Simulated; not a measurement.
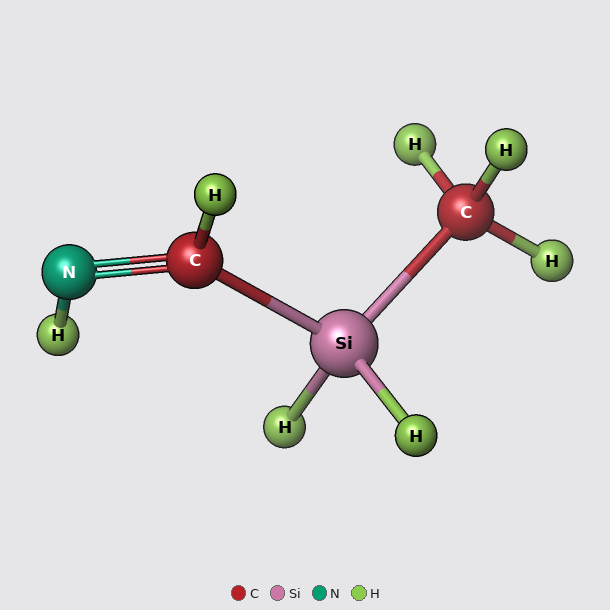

The picture shows the input geometry.

The calculation was set up as follows.

```yaml
crystal:
  periodic: [false, false, false]
  atoms:
    - {symbol: C, position_ang: [-0.947728, 1.377579, 0.013168]}
    - {symbol: Si, position_ang: [-0.123325, -0.153719, -0.672287]}
    - {symbol: C, position_ang: [1.245494, -0.765095, 0.482055]}
    - {symbol: N, position_ang: [1.296926, -1.901064, 1.048695]}
    - {symbol: H, position_ang: [-1.734354, 1.726939, -0.659527]}
    - {symbol: H, position_ang: [-1.396014, 1.174937, 0.988146]}
    - {symbol: H, position_ang: [-0.223400, 2.186858, 0.132350]}
    - {symbol: H, position_ang: [0.465177, 0.141474, -2.008650]}
    - {symbol: H, position_ang: [-1.088530, -1.281625, -0.802327]}
    - {symbol: H, position_ang: [2.082525, -0.089523, 0.707168]}
    - {symbol: H, position_ang: [0.488430, -2.473862, 0.791811]}
basis:
  gaussian: {orbitals: def2-SVP}
hamiltonian: {xc: {name: PBE}, dispersion: d3bjatm}
md: {timestep: 1 fs, n_steps: 30, ensemble: nvt_nose_hoover, temperature: 300, initial_velocities: maxwell_boltzmann, seed: 149}
```

It was started with:

```sh
dft run in.yaml --threads 2 --pin off --events-out ev --progress --plain --max-ram 4352MiB
```

Result (its end):

```
mean field -11540.69429823 eV, -424.1126928963 hartree, gradient 2.4e-5 eV, S^2 0.000000; 1 other end points of the search recorded, 0 dependent functions left out
the calculation of the forces begins
reference -11540.69433313 eV, -424.1126941789 hartree; 20, 20 occupied and 75, 75 virtual orbitals, 1090 factors
md step    30: t =    30.00 fs  T =   201.9 K  F+E_penalty+E_count = -11540.90710237 eV  E_kin = 0.234851 eV  conserved = -11540.67949190 eV  (28 SCF iters, 3 dispersion substeps)
Total energy: -11540.90713728 eV, -424.1205145870 hartree
Atom 0 at    -1.000816     1.382283    -0.033233 Å, force     0.533717     1.504413     0.239464 eV/Å
Atom 1 at    -0.116417    -0.146930    -0.646172 Å, force     0.168312     0.066536     0.394918 eV/Å
Atom 2 at     1.327144    -0.742193     0.507110 Å, force    -1.000669    -1.594964     0.059876 eV/Å
Atom 3 at     1.272149    -1.946314     1.008459 Å, force     0.621292     1.114734    -0.046413 eV/Å
Atom 4 at    -1.781461     1.773971    -0.739869 Å, force     0.250855    -0.335870     0.280918 eV/Å
Atom 5 at    -1.453222     1.228699     0.977081 Å, force     0.083188     0.041235    -0.303442 eV/Å
Atom 6 at    -0.226110     2.226121     0.061914 Å, force    -0.766961    -0.720466    -0.001316 eV/Å
Atom 7 at     0.357263     0.124671    -2.047776 Å, force     0.012462    -0.183359    -0.080352 eV/Å
Atom 8 at    -1.121639    -1.265384    -0.523578 Å, force     0.182483    -0.203758    -0.280267 eV/Å
Atom 9 at     2.222094    -0.189049     0.808840 Å, force     0.388904     0.629660    -0.082733 eV/Å
Atom 10 at     0.408399    -2.403141     0.698202 Å, force    -0.473581    -0.318163    -0.180652 eV/Å
Dipole moment:    -0.245947     0.326994    -0.167736 e Å
```

Self-consistency was reached.

Run time: the calculation behind this (11 atoms in its input) took 45 s of wall time on 2 threads of Arm Neoverse V1. The host was shared, and the program was a development build.
